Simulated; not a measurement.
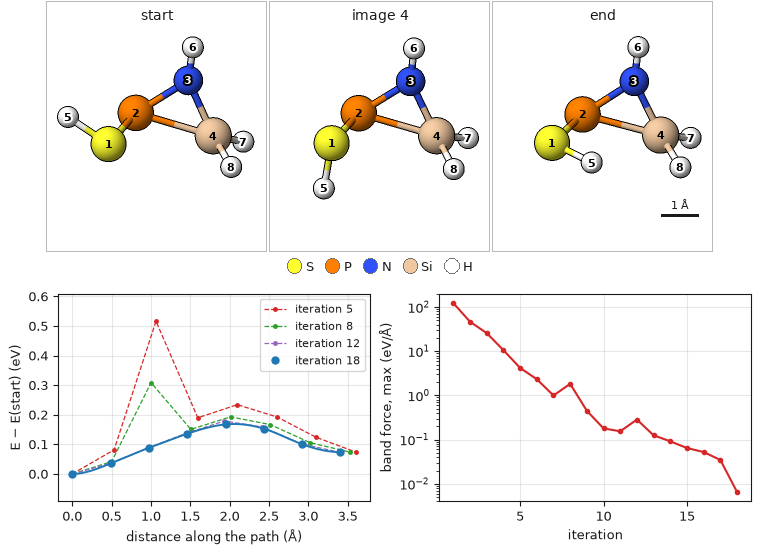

A nudged-elastic-band calculation for SiPNH4S. Images are numbered from 0 (start) to 7 (end). The plot follows the band through its iterations. A ball-and-stick model, seen from a free direction.

Level of theory: RHF/def2-SVP. Run with 6 movable images; no climbing image; force threshold 0.03 eV/Å; iteration limit 60; starting path through a guess of the saddle point.

Did the band converge, and can the barrier be trusted?

Answer. The run is converged, with reservations. The band converged in 18 iterations. The largest component of the band force went from 120 to 0.0065 eV/Å. No image climbed, so unless symmetry puts the highest image on the saddle point, the true maximum along this path can be higher. The first iteration put the highest image at 28.540 eV. Forward barrier 0.168 eV, backward barrier 0.094 eV, with image 4 at the top; the reaction energy is +0.074 eV.

Limits of the set-up: Hartree-Fock leaves out electron correlation.

The run behind this (8 atoms in its input) took 7.4 min (wall time) on one thread of Intel Xeon at 2.5 GHz (Skylake/Cascade Lake), with a peak memory of 0.17 GiB. The host was shared with other jobs. The program was a development build.
